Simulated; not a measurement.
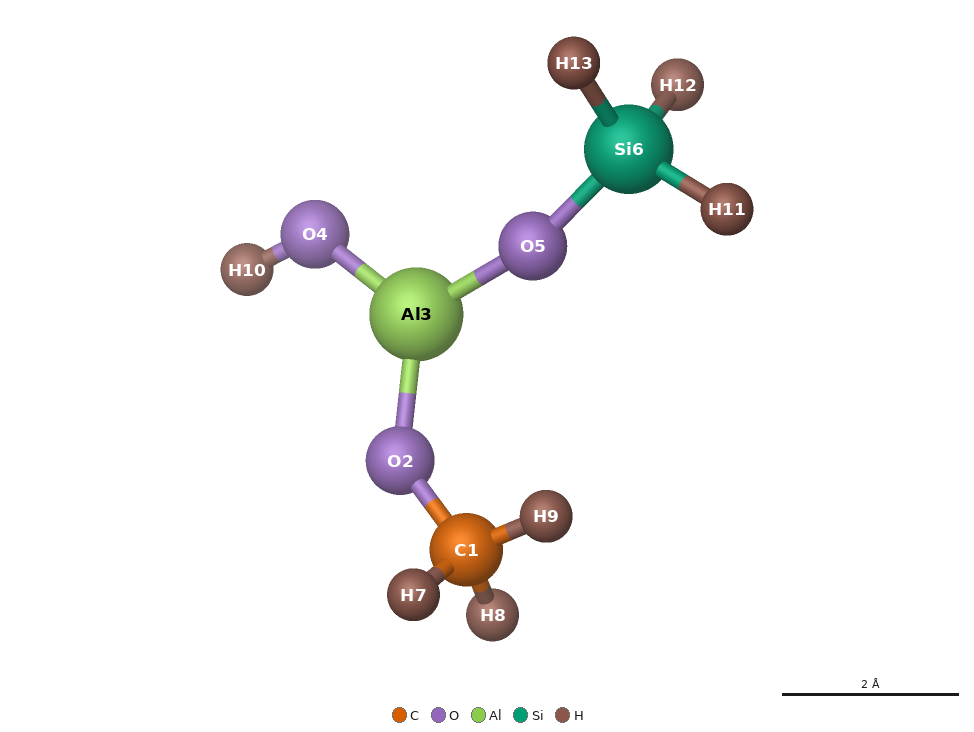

The picture comes from a calculation with the program.

The view is orthographic, and the bar gives the scale. Charge +1, doublet. Geometry: the geometry of the neutral molecule.

Give an XYZ file in the frame of the picture: x to the right, y up, z towards the viewer, origin at the mean of the atomic positions.

```xyz
13
CH7AlO3Si
C   -0.33  -2.48   0.18
O   -1.08  -1.47  -0.42
Al  -0.90   0.19  -0.56
O   -2.05   1.10  -1.39
O    0.43   0.97   0.11
Si   1.52   2.07   0.59
H   -0.93  -2.99   0.94
H   -0.03  -3.22  -0.57
H    0.58  -2.10   0.67
H   -2.82   0.70  -1.78
H    2.64   1.39   1.30
H    2.07   2.80  -0.58
H    0.89   3.05   1.52
```

Run time: the PBE-D4/def2-TZVPP run behind this (13 atoms in its input) took 37 s of wall time on one NVIDIA H100 GPU, with 2 threads of AMD EPYC 7R13. The host and GPU were shared, and the program was a development build.
